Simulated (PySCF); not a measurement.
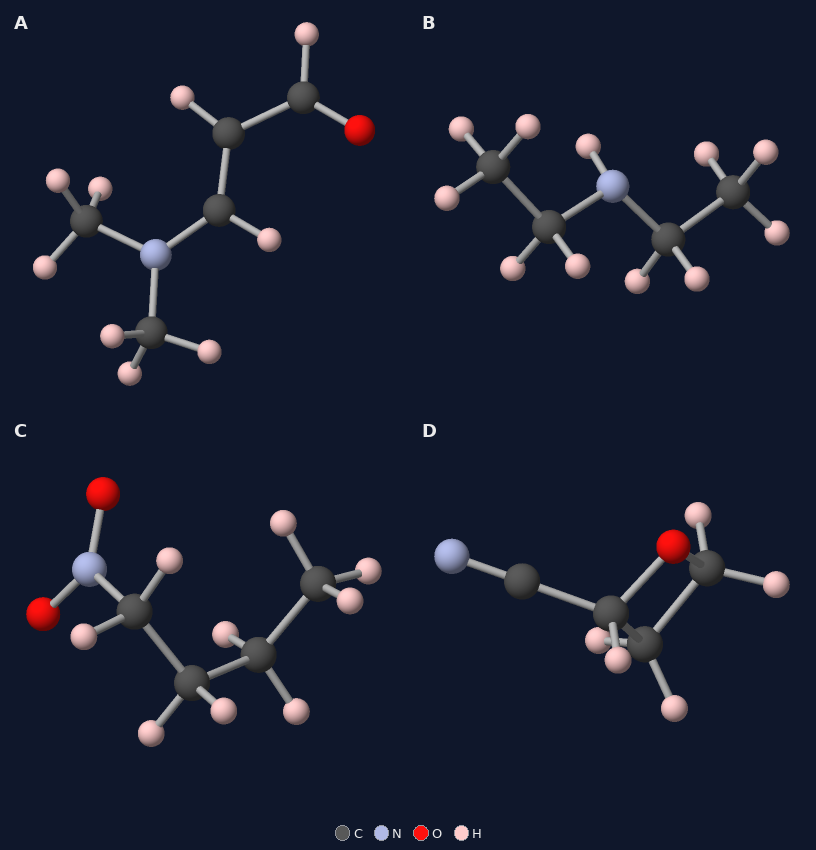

(Drawn from a calculation with PySCF.)

**Which panel belongs to which SMILES?**
(1) CCCC[N+](=O)[O-]
(2) N#C[C@H]1CCO1
(3) CCNCC
(4) CN(C)/C=C/C=O

A is (4), B is (3), C is (1), D is (2).

Run times: 4 timed runs behind this (inputs of 11 to 16 atoms) took 31 s to 2.1 min of wall time each, on one thread (processor not recorded).
